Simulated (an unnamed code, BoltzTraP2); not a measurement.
## CdSiN2 (invented, alpha-NaFeO2 type): deformation potentials from strained cells

Wanted: volume and shear deformation potentials of CdSiN2 (invented, alpha-NaFeO2 type), with elastic constants from the same runs. The cell was relaxed beforehand at this level; its volume lies 5.2 % over that of the starting entry.

Method: DFT PBE, scalar-relativistic, plane waves, PAW, in the unnamed code.

### 1. The structure

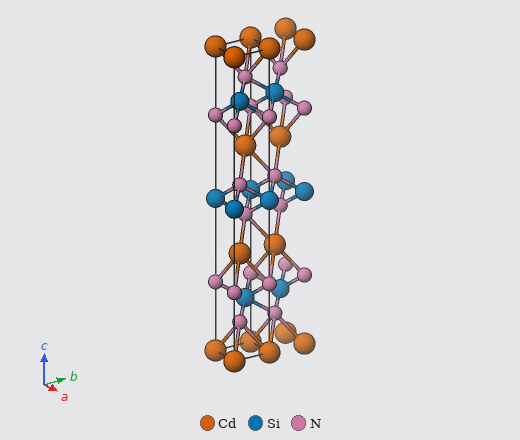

The cell as given, slightly off an axis (cadmium orange, silicon blue, nitrogen pink). 1×2×1 cells are drawn. This picture shows the conventional cell, with its axes. Bonds to atoms that aren't drawn are left out. Some periodic images of atoms are drawn too.

### 2. Tighter thresholds

The runs that follow take small differences, which need a base closer to rest than an ordinary relaxation gives.

input.yaml

```yaml
crystal:
  lattice:
    - [1.4608161969, 0.8434026245, 5.5414940613]
    - [-1.4608161969, 0.8434026245, 5.5414940613]
    - [0.0, -1.6868052491, 5.5414940613]
  atoms:
    - { symbol: Cd, position: [1.0, 0.0, 0.0] }
    - { symbol: Si, position: [0.5, 0.5, 0.5] }
    - { symbol: "N", position: [0.2255561816, 0.2255561816, 0.2255561816] }
    - { symbol: "N", position: [0.7744438184, 0.7744438184, 0.7744438184] }
kpoints:
  mp_grid: { grid: [12, 12, 12] }
hamiltonian:
  xc: pbe
scf:
  occupations: { method: fixed }
output:
  forces: true
  stress: true
  eigenvalues: true
relax:
  adjacent_minimum: "off"
  f_tol: 0.001
  max_steps: 60
  cell: { stress_tol: 0.01 }
```

On the command line:

```
$ dft run input.yaml --threads 2 --pin off --max-ram 5120MiB --backend cpu --events-out ev --progress --plain --runs-dir out
```

Numbers of over 12 decimals in the logs are rounded to 6 here.

Output:

```text
[...]
cell:  # Å, volume = 40.9613 Å³
    - [1.460764, 0.843372, 5.541449]
    - [-1.460764, 0.843372, 5.541449]
    - [0, -1.686745, 5.541449]
  atoms:
    - { symbol: Cd, position: [1.000000, 0.0, -5.551115123125783e-17] }
    - { symbol: Si, position: [0.5, 0.5, 0.5] }
    - { symbol: N, position: [0.225559, 0.225559, 0.225559] }
    - { symbol: N, position: [0.774441, 0.774441, 0.774441] }
[key lines of the parts left out:]
SCF converged after 6 iterations
Free energy (F): -9658.554671 eV
Fermi energy:    14.299528 eV
P = ⅓ Tr σ = -0.0041 GPa (-0.041 kbar)
```

Run time: 12 s. Hardware: 2 threads of Arm Neoverse V2, shared host; peak memory 0.43 GiB; 24 s of CPU time.

Little changed from the start: no atom moved by 0.005 Å and no cell edge by 0.1 %.

Numbers from this step:

```yaml
free_energy: -9658.5547 eV
pressure: -0.004081 GPa
energy_per_atom: -2414.6387 eV
volume_per_atom: 10.24 Å³
vbm_k: 0.08333, 0.25, -0.1667
cbm_k: 0, 0, 0
gap_on_the_ground_state_mesh: 1.013 eV
direct_gap_on_the_ground_state_mesh: 1.691 eV
```

### 3. Curvature at the band edges

The curvature is taken from levels at small steps around each extremum, in 13 directions and at two step lengths.

input.yaml

```yaml
crystal:
  lattice:
    - [1.4607639066, 0.8433724347, 5.5414494718]
    - [-1.4607639066, 0.8433724347, 5.5414494718]
    - [0.0, -1.6867448694, 5.5414494718]
  atoms:
    - { symbol: Cd, position: [1.0, 0.0, 0.0] }
    - { symbol: Si, position: [0.5, 0.5, 0.5] }
    - { symbol: "N", position: [0.2255594622, 0.2255594622, 0.2255594622] }
    - { symbol: "N", position: [0.7744405378, 0.7744405378, 0.7744405378] }
kpoints:
  mp_grid: { grid: [12, 12, 12] }
hamiltonian:
  xc: pbe
scf:
  occupations: { method: gaussian, width: 0.01 }
  n_extra_bands: 10
output:
  eigenvalues: true
  eigenstates:
    kpoints:
      - [0.0, 0.0, 0.0]
      - [0.001859902, -0.001859902, 0.0]
      - [0.001073815, 0.001073815, -0.00214763]
      - [0.007055593, 0.007055593, 0.007055593]
      - [0.002074452, -0.000555848, -0.001518604]
      - [0.000555848, -0.002074452, 0.001518604]
      - [0.006304207, 0.003673908, 0.004989057]
      - [-0.003673908, -0.006304207, -0.004989057]
      [... 204 more points cut here ...]
checkpoint:
  read: start.run
  write: ck
  compress: false
  write_wavefunctions: false
  write_every: 100000
```

Output:

```text
Warning: checkpoint.read: basis.xc_grid differs: saved 2, current 1 (points along each axis for each point of the dense box; where the key is left out runs that use forces, runs that use the stress, dielectric runs by a finite field, finite-displacement phonons, runs of phonons.displacement_patterns under a GGA or a meta-GGA, phonons by method: dfpt, dielectric runs by the response, runs on support functions, runs on [...]
[...]
--- Band table (eV; the first three rows and the last of 189) ---
  k-point 0: bands = [... 13 lower, 13.0719, 13.0719, 13.6224, 13.6224, 15.3130, 19.7778, 21.0303, 23.5600, ... 6 higher]
  k-point 1: bands = [... 13 lower, 12.7897, 12.9134, 13.5894, 13.7250, 15.7441, 20.1845, 21.0037, 23.7962, ... 6 higher]
  k-point 2: bands = [... 13 lower, 11.8201, 12.2904, 13.7466, 13.7640, 16.2840, 20.6102, 21.2465, 24.3975, ... 6 higher]
  k-point 188: bands = [... 13 lower, 12.8799, 12.8799, 13.7936, 13.7936, 17.9682, 19.1222, 20.4706, 23.9765, ... 6 higher]
[key lines of the parts left out:]
SCF converged after 6 iterations
Free energy (F): -9658.554668 eV
Fermi energy:    14.806393 eV
```

The job ended after 8.1 s (2 threads; peak memory 0.42 GiB).

Numbers from this step:

```yaml
gap: 0.9751 eV
least_direct_gap_at_the_extrema: 1.691 eV
```

Principal masses from central differences at 0.008 and 0.03 1/Å; none where several bands meet, where no mass tensor could be fitted or where the gap at the point is too small for a parabola. Band extrema:

| band | point | k1 | k2 | k3 | valleys in the zone | degeneracy | E - E_VBM (eV) | direct gap there (eV) | m1 (m_e) | m2 (m_e) | m3 (m_e) | DOS mass of one valley (m_e) | conductivity mass (m_e) | non-parabolicity (1/eV) |
| --- | --- | --- | --- | --- | --- | --- | --- | --- | --- | --- | --- | --- | --- | --- |
| conduction | Γ | 0 | 0 | 0 | 1 | 1 | 0.9751 | 1.691 | 0.126 | 0.265 | 0.265 | 0.207 | 0.194 | - |
| conduction | (-0.01,0.38,0.38) | -0.0116 | 0.381 | 0.381 | 6 | 1 | 1.739 | 2.34 | 0.344 | 0.402 | 0.702 | 0.46 | 0.44 | - |
| valence | Γ-S_0 0.58 | 1.00e-4 | 0.1996 | -0.1994 | 6 | 1 | 0 | 2.899 | 0.326 | 1.01 | 1.49 | 0.789 | 0.635 | - |
| valence | (-0.61,-0.44,-0.44) | 0.3934 | -0.445 | -0.445 | 6 | 1 | -0.3948 | 3.588 | 0.337 | 1.76 | 4.5 | 1.39 | 0.798 | - |

The refined gap is 0.975 eV, 38 meV under the value on the ground-state mesh, which misses an extremum.

### 4. Strained cell: uniform, +0.5 %

Uniform scaling of the cell gives the volume potentials and the stiffness against it.

The cell differs from the one that the last finished run ended in (a 5.792 → 5.821 Å, b 5.792 → 5.821 Å, c 5.792 → 5.821 Å).

input.yaml

```yaml
crystal:
  lattice:
    - [1.4680677261, 0.8475892968, 5.5691567191]
    - [-1.4680677261, 0.8475892968, 5.5691567191]
    - [0.0, -1.6951785937, 5.5691567191]
  atoms:
    - { symbol: Cd, position: [1.0, 0.0, 0.0] }
    - { symbol: Si, position: [0.5, 0.5, 0.5] }
    - { symbol: "N", position: [0.2255594622, 0.2255594622, 0.2255594622] }
    - { symbol: "N", position: [0.7744405378, 0.7744405378, 0.7744405378] }
kpoints:
  mp_grid: { grid: [9, 9, 9] }
hamiltonian:
  xc: pbe
scf:
  occupations: { method: gaussian, width: 0.01 }
  n_extra_bands: 7
output:
  forces: true
  stress: true
  eigenvalues: true
  eigenstates:
    kpoints:
      - [0.0, 0.0, 0.0]
      - [-0.00011304, -0.199561335, 0.199420199]
      - [-0.00011304, 0.199420199, -0.199561335]
      - [-0.199561335, -0.00011304, 0.199420199]
      - [0.199420199, -0.00011304, -0.199561335]
      - [-0.199561335, 0.199420199, -0.00011304]
      - [0.199420199, -0.199561335, -0.00011304]
  write_potential: true
  volumetric_format: npy
relax:
  adjacent_minimum: "off"
  f_tol: 0.002
  max_steps: 30
```

Output:

```text
[...]
--- Relaxed structure (3 steps of the walk, 3 accepted, 0 SCFs on fresh bases) ---
  F+E_penalty+E_count = -9658.54866901 eV   max|allowed force component| = 1.937e-5 eV/Å
  atoms:
    - { symbol: Cd, position: [1.0, 0.0, 0.0] }
    - { symbol: Si, position: [0.500000, 0.500000, 0.5] }
    - { symbol: N, position: [0.225311, 0.225311, 0.225311] }
    - { symbol: N, position: [0.774689, 0.774689, 0.774689] }
[key lines of the parts left out:]
SCF converged after 6 iterations
Free energy (F): -9658.548669 eV
Fermi energy:    14.466675 eV
P = ⅓ Tr σ = -2.8446 GPa (-28.446 kbar)
```

Run time: 6.9 s. Hardware: 2 threads; peak memory 0.37 GiB; 13 s of CPU time.

Hardly anything moved in the relaxation; the energy changed by under 0.2 meV an atom.

From the run's Fermi level; bands 1 to 17 are filled. Levels at the listed points:

| k1 | k2 | k3 | band 15 (eV) | band 16 (eV) | band 17 (eV) | band 18 (eV) | band 19 (eV) | band 20 (eV) |
| --- | --- | --- | --- | --- | --- | --- | --- | --- |
| 0 | 0 | 0 | -1.667 | -1.124 | -1.124 | 0.446 | 4.955 | 6.122 |
| -1.00e-4 | -0.1996 | 0.1994 | -3.358 | -2.669 | -0.4092 | 2.408 | 6.201 | 7.562 |
| -1.00e-4 | 0.1994 | -0.1996 | -3.358 | -2.669 | -0.4092 | 2.408 | 6.201 | 7.562 |
| -0.1996 | -1.00e-4 | 0.1994 | -3.358 | -2.669 | -0.4092 | 2.408 | 6.201 | 7.562 |
| 0.1994 | -1.00e-4 | -0.1996 | -3.358 | -2.669 | -0.4092 | 2.408 | 6.201 | 7.562 |
| -0.1996 | 0.1994 | -1.00e-4 | -3.358 | -2.669 | -0.4092 | 2.408 | 6.201 | 7.562 |
| 0.1994 | -0.1996 | -1.00e-4 | -3.358 | -2.669 | -0.4092 | 2.408 | 6.201 | 7.562 |

The pressure is -2.84 GPa.

### 5. Strained cell: uniform, -0.5 %

The same strain reversed: the difference of the two runs gives the linear term.

The cell differs from the one that the last finished run ended in (a 5.821 → 5.764 Å, b 5.821 → 5.764 Å, c 5.821 → 5.764 Å).

Changes to input.yaml since step 4:

```diff
@@ -2,5 +2,5 @@
   lattice:
-    - [1.4680677261, 0.8475892968, 5.5691567191]
-    - [-1.4680677261, 0.8475892968, 5.5691567191]
-    - [0.0, -1.6951785937, 5.5691567191]
+    - [1.453460087, 0.8391555725, 5.5137422244]
+    - [-1.453460087, 0.8391555725, 5.5137422244]
+    - [0.0, -1.678311145, 5.5137422244]
   atoms:
```

Output:

```text
[...]
Crystal: 4 atoms, lattice volume = 40.350 Å³
Basis set: ecut = 420 eV, 793 PW (Γ), FFT grids on a1−a2, a2, −a2+a3, exchange–correlation on 40×80×40 points (8 copies of the dense FFT grid, shifted against one another)
Bands: 24, of which v1, the nominal top of the filled ones, is band 17 counted from 1 (16 counted from 0)
Symmetry: 12 space group operations
[...]
--- Relaxed structure (3 steps of the walk, 3 accepted, 0 SCFs on fresh bases) ---
  F+E_penalty+E_count = -9658.54857936 eV   max|allowed force component| = 9.297e-6 eV/Å
  atoms:
    - { symbol: Cd, position: [1.0, -5.551115123125783e-17, 0.0] }
    - { symbol: Si, position: [0.5, 0.5, 0.5] }
    - { symbol: N, position: [0.225794, 0.225794, 0.225794] }
    - { symbol: N, position: [0.774206, 0.774206, 0.774206] }
[key lines of the parts left out:]
SCF converged after 6 iterations
Free energy (F): -9658.548579 eV
Fermi energy:    15.154203 eV
P = ⅓ Tr σ = 3.0523 GPa (30.523 kbar)
```

The job ended after 6.7 s (2 threads; peak memory 0.37 GiB).

No atom moved by 0.005 Å in the relaxation.

From the run's Fermi level; bands 1 to 17 are filled. Levels at the listed points:

| k1 | k2 | k3 | band 15 (eV) | band 16 (eV) | band 17 (eV) | band 18 (eV) | band 19 (eV) | band 20 (eV) |
| --- | --- | --- | --- | --- | --- | --- | --- | --- |
| 0 | 0 | 0 | -1.805 | -1.247 | -1.247 | 0.567 | 4.987 | 6.325 |
| -1.00e-4 | -0.1996 | 0.1994 | -3.546 | -2.86 | -0.529 | 2.45 | 6.321 | 7.663 |
| -1.00e-4 | 0.1994 | -0.1996 | -3.546 | -2.86 | -0.529 | 2.45 | 6.321 | 7.663 |
| -0.1996 | -1.00e-4 | 0.1994 | -3.546 | -2.86 | -0.529 | 2.45 | 6.321 | 7.663 |
| 0.1994 | -1.00e-4 | -0.1996 | -3.546 | -2.86 | -0.529 | 2.45 | 6.321 | 7.663 |
| -0.1996 | 0.1994 | -1.00e-4 | -3.546 | -2.86 | -0.529 | 2.45 | 6.321 | 7.663 |
| 0.1994 | -0.1996 | -1.00e-4 | -3.546 | -2.86 | -0.529 | 2.45 | 6.321 | 7.663 |

The pressure is 3.05 GPa.

### 6. Strained cell: along x, +0.5 %

A stretch along x gives the potentials and stresses for that axis.

Changes to input.yaml since step 5:

```diff
@@ -2,5 +2,5 @@
   lattice:
-    - [1.453460087, 0.8391555725, 5.5137422244]
-    - [-1.453460087, 0.8391555725, 5.5137422244]
-    - [0.0, -1.678311145, 5.5137422244]
+    - [1.4680677261, 0.8433724347, 5.5414494718]
+    - [-1.4680677261, 0.8433724347, 5.5414494718]
+    - [0.0, -1.6867448694, 5.5414494718]
   atoms:
```

Output:

```text
[...]
Crystal: 4 atoms, lattice volume = 41.166 Å³
Basis set: ecut = 420 eV, 793 PW (Γ), FFT grids on a1−a2, a2, −a2+a3, exchange–correlation on 40×80×40 points (8 copies of the dense FFT grid, shifted against one another)
Bands: 24, of which v1, the nominal top of the filled ones, is band 17 counted from 1 (16 counted from 0)
Symmetry: 4 space group operations
[...]
--- Relaxed structure (3 steps of the walk, 3 accepted, 0 SCFs on fresh bases) ---
  F+E_penalty+E_count = -9658.55290017 eV   max|allowed force component| = 1.010e-3 eV/Å
  atoms:
    - { symbol: Cd, position: [1.0, 5.551115123125783e-17, 0.0] }
    - { symbol: Si, position: [0.5, 0.5, 0.5] }
    - { symbol: N, position: [0.226063, 0.226063, 0.224482] }
    - { symbol: N, position: [0.773937, 0.773937, 0.775518] }
[key lines of the parts left out:]
SCF converged after 6 iterations
Free energy (F): -9658.552900 eV
Fermi energy:    14.710821 eV
P = ⅓ Tr σ = -1.0173 GPa (-10.173 kbar)
```

The job ended after 16 s (2 threads; peak memory 0.44 GiB).

No atom moved by 0.005 Å in the relaxation.

From the run's Fermi level; bands 1 to 17 are filled. Levels at the listed points:

| k1 | k2 | k3 | band 15 (eV) | band 16 (eV) | band 17 (eV) | band 18 (eV) | band 19 (eV) | band 20 (eV) |
| --- | --- | --- | --- | --- | --- | --- | --- | --- |
| 0 | 0 | 0 | -1.72 | -1.193 | -1.192 | 0.4892 | 4.916 | 6.158 |
| -1.00e-4 | -0.1996 | 0.1994 | -3.433 | -2.748 | -0.4668 | 2.428 | 6.185 | 7.555 |
| -1.00e-4 | 0.1994 | -0.1996 | -3.433 | -2.748 | -0.4668 | 2.428 | 6.185 | 7.555 |
| -0.1996 | -1.00e-4 | 0.1994 | -3.433 | -2.748 | -0.4668 | 2.428 | 6.185 | 7.555 |
| 0.1994 | -1.00e-4 | -0.1996 | -3.433 | -2.748 | -0.4668 | 2.428 | 6.185 | 7.555 |
| -0.1996 | 0.1994 | -1.00e-4 | -3.457 | -2.763 | -0.4489 | 2.442 | 6.23 | 7.606 |
| 0.1994 | -0.1996 | -1.00e-4 | -3.457 | -2.763 | -0.4489 | 2.442 | 6.23 | 7.606 |

### 7. Strained cell: along x, -0.5 %

The same strain reversed: the difference of the two runs gives the linear term.

Changes to input.yaml since step 6:

```diff
@@ -2,4 +2,4 @@
   lattice:
-    - [1.4680677261, 0.8433724347, 5.5414494718]
-    - [-1.4680677261, 0.8433724347, 5.5414494718]
+    - [1.453460087, 0.8433724347, 5.5414494718]
+    - [-1.453460087, 0.8433724347, 5.5414494718]
     - [0.0, -1.6867448694, 5.5414494718]
```

Output:

```text
[...]
Crystal: 4 atoms, lattice volume = 40.757 Å³
Basis set: ecut = 420 eV, 793 PW (Γ), FFT grids on a1−a2, a2, −a2+a3, exchange–correlation on 40×80×40 points (8 copies of the dense FFT grid, shifted against one another)
Bands: 24, of which v1, the nominal top of the filled ones, is band 17 counted from 1 (16 counted from 0)
Symmetry: 4 space group operations
[...]
--- Relaxed structure (4 steps of the walk, 4 accepted, 0 SCFs on fresh bases) ---
  F+E_penalty+E_count = -9658.55290707 eV   max|allowed force component| = 1.222e-3 eV/Å
  atoms:
    - { symbol: Cd, position: [1.000000, -1.1102230246251565e-16, -5.551115123125783e-17] }
    - { symbol: Si, position: [0.500000, 0.500000, 0.500000] }
    - { symbol: N, position: [0.225094, 0.225094, 0.226566] }
    - { symbol: N, position: [0.774906, 0.774906, 0.773434] }
[key lines of the parts left out:]
SCF converged after 6 iterations
Free energy (F): -9658.552907 eV
Fermi energy:    14.910116 eV
P = ⅓ Tr σ = 1.0292 GPa (10.292 kbar)
```

Elapsed: 20 s, on 2 threads; peak memory 0.44 GiB; 40 s of CPU time.

No atom moved by 0.005 Å in the relaxation.

From the run's Fermi level; bands 1 to 17 are filled. Levels at the listed points:

| k1 | k2 | k3 | band 15 (eV) | band 16 (eV) | band 17 (eV) | band 18 (eV) | band 19 (eV) | band 20 (eV) |
| --- | --- | --- | --- | --- | --- | --- | --- | --- |
| 0 | 0 | 0 | -1.721 | -1.18 | -1.18 | 0.5161 | 5.018 | 6.284 |
| -1.00e-4 | -0.1996 | 0.1994 | -3.474 | -2.785 | -0.4775 | 2.425 | 6.33 | 7.662 |
| -1.00e-4 | 0.1994 | -0.1996 | -3.474 | -2.785 | -0.4775 | 2.425 | 6.33 | 7.662 |
| -0.1996 | -1.00e-4 | 0.1994 | -3.474 | -2.785 | -0.4775 | 2.425 | 6.33 | 7.662 |
| 0.1994 | -1.00e-4 | -0.1996 | -3.474 | -2.785 | -0.4775 | 2.425 | 6.33 | 7.662 |
| -0.1996 | 0.1994 | -1.00e-4 | -3.45 | -2.77 | -0.4951 | 2.412 | 6.285 | 7.613 |
| 0.1994 | -0.1996 | -1.00e-4 | -3.45 | -2.77 | -0.4951 | 2.412 | 6.285 | 7.613 |

### 8. Strained cell: along z, +0.5 %

A stretch along z gives the potentials and stresses for that axis.

Changes to input.yaml since step 7:

```diff
@@ -2,5 +2,5 @@
   lattice:
-    - [1.453460087, 0.8433724347, 5.5414494718]
-    - [-1.453460087, 0.8433724347, 5.5414494718]
-    - [0.0, -1.6867448694, 5.5414494718]
+    - [1.4607639066, 0.8433724347, 5.5691567191]
+    - [-1.4607639066, 0.8433724347, 5.5691567191]
+    - [0.0, -1.6867448694, 5.5691567191]
   atoms:
```

Output:

```text
[...]
Crystal: 4 atoms, lattice volume = 41.166 Å³
Basis set: ecut = 420 eV, 793 PW (Γ), FFT grids on a1−a2, a2, −a2+a3, exchange–correlation on 40×80×40 points (8 copies of the dense FFT grid, shifted against one another)
Bands: 24, of which v1, the nominal top of the filled ones, is band 17 counted from 1 (16 counted from 0)
Symmetry: 12 space group operations
[...]
--- Relaxed structure (3 steps of the walk, 3 accepted, 0 SCFs on fresh bases) ---
  F+E_penalty+E_count = -9658.55301894 eV   max|allowed force component| = 1.699e-5 eV/Å
  atoms:
    - { symbol: Cd, position: [1.0, -5.551115123125783e-17, 0.0] }
    - { symbol: Si, position: [0.5, 0.5, 0.5] }
    - { symbol: N, position: [0.225361, 0.225361, 0.225361] }
    - { symbol: N, position: [0.774639, 0.774639, 0.774639] }
[key lines of the parts left out:]
SCF converged after 6 iterations
Free energy (F): -9658.553019 eV
Fermi energy:    14.665265 eV
P = ⅓ Tr σ = -0.8889 GPa (-8.889 kbar)
```

It took 6.9 s on 2 threads; peak memory 0.37 GiB.

From the run's Fermi level; bands 1 to 17 are filled. Levels at the listed points:

| k1 | k2 | k3 | band 15 (eV) | band 16 (eV) | band 17 (eV) | band 18 (eV) | band 19 (eV) | band 20 (eV) |
| --- | --- | --- | --- | --- | --- | --- | --- | --- |
| 0 | 0 | 0 | -1.67 | -1.113 | -1.113 | 0.4699 | 5.054 | 6.246 |
| -1.00e-4 | -0.1996 | 0.1994 | -3.384 | -2.697 | -0.4334 | 2.394 | 6.314 | 7.632 |
| -1.00e-4 | 0.1994 | -0.1996 | -3.384 | -2.697 | -0.4334 | 2.394 | 6.314 | 7.632 |
| -0.1996 | -1.00e-4 | 0.1994 | -3.384 | -2.697 | -0.4334 | 2.394 | 6.314 | 7.632 |
| 0.1994 | -1.00e-4 | -0.1996 | -3.384 | -2.697 | -0.4334 | 2.394 | 6.314 | 7.632 |
| -0.1996 | 0.1994 | -1.00e-4 | -3.384 | -2.697 | -0.4334 | 2.394 | 6.314 | 7.632 |
| 0.1994 | -0.1996 | -1.00e-4 | -3.384 | -2.697 | -0.4334 | 2.394 | 6.314 | 7.632 |

[end of part 1 of 2]

[Launcher and loader lines and one remark on files are left out of these logs.]

[Logs are printed without paths, hosts, clocks, repeated set-up lines and the standing remarks that a program may print on its own settings, such as how far it seeks lower states.]

[Hosts, paths, dates, database ids (printed as entryN), source tags and the programs' standing remarks are cut or masked in the printed files.]
